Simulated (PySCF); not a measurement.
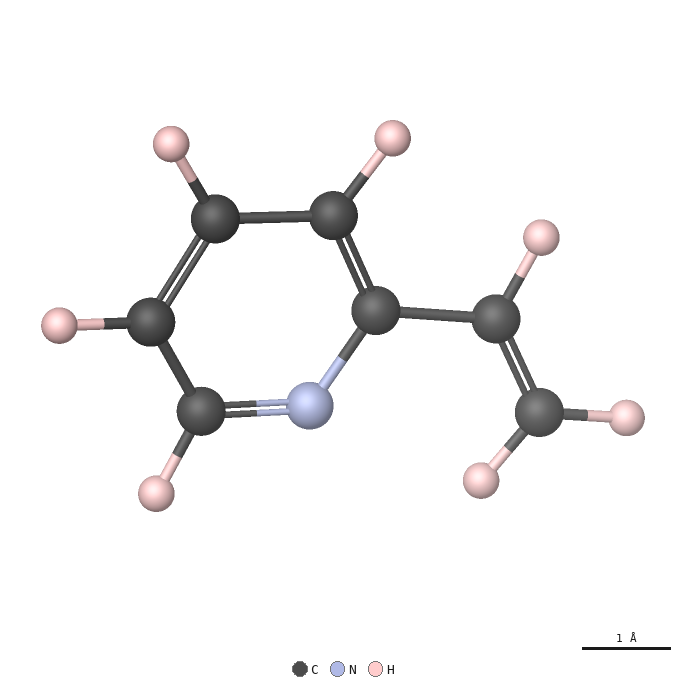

The picture shows a molecular structure as a ball-and-stick model. Double and triple bonds are drawn as two and three sticks.

Geometry: a frame of a GFN2-xTB molecular-dynamics simulation, not a minimum.

Count the atoms of each element.

C₇H₇N, 15 atoms: 7 carbon, 7 hydrogen and 1 nitrogen.

Does it have rings?

Independent rings (smallest set): 1 of 6 members, 1 of them aromatic.

Cost: the PBE0/pcSseg-1 NMR shielding run behind this (15 atoms in its input) took 52 s (wall time) on one thread (processor not recorded).
